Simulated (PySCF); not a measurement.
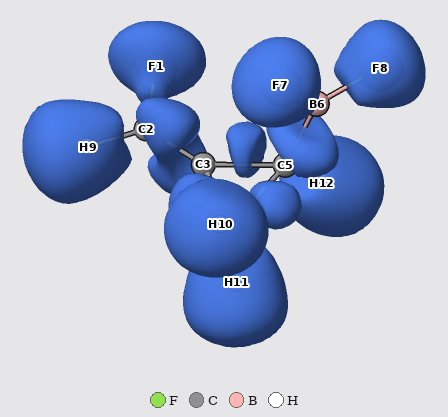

The picture shows: C4H4BF3. Isosurface of the ELF at 0.75 (blue), seen at a tilt. Core shells and regions of very low density are left out.

Geometry: PBE0-D3(BJ)/ma-def2-SVP.

Method: PySCF 2.14.0, density-fitted response routines, DFT single point, gas phase, functional wB97X.

```xyz
12

F     1.9816    0.4913    1.7893
C     1.8799    0.1615    0.4959
C     0.7384   -0.2273   -0.0344
C    -0.0270   -0.6418   -1.1909
C    -0.6994   -0.4759    0.1871
B    -1.5905    0.7618    0.4399
F    -1.4337    1.8760   -0.2598
F    -2.5411    0.7638    1.3589
H     2.8258    0.2497   -0.0440
H    -0.2637    0.1001   -1.9614
H     0.0851   -1.6673   -1.5575
H    -0.9589   -1.3970    0.7212
```

> Where are the electrons localised?

The ELF exceeds this value in one region between bonded B–C atoms (shared pairs), four regions between bonded C–C atoms (shared pairs), four regions around hydrogen nuclei and three regions on F in which the atom's valence shell and bonds are merged.

Values along some short contacts:
C–C (1.32 Å): the ELF peaks at about 0.90 between the atoms (a multiple bond). B–F (1.32 Å): the ELF peaks at about 0.85 between the atoms: a polar covalent bond.

The PySCF run behind this (12 atoms in its input) took 15 s of wall time on one thread of Arm Neoverse V1, with a peak memory of 0.85 GiB. The host was shared with other jobs, which can slow a run.
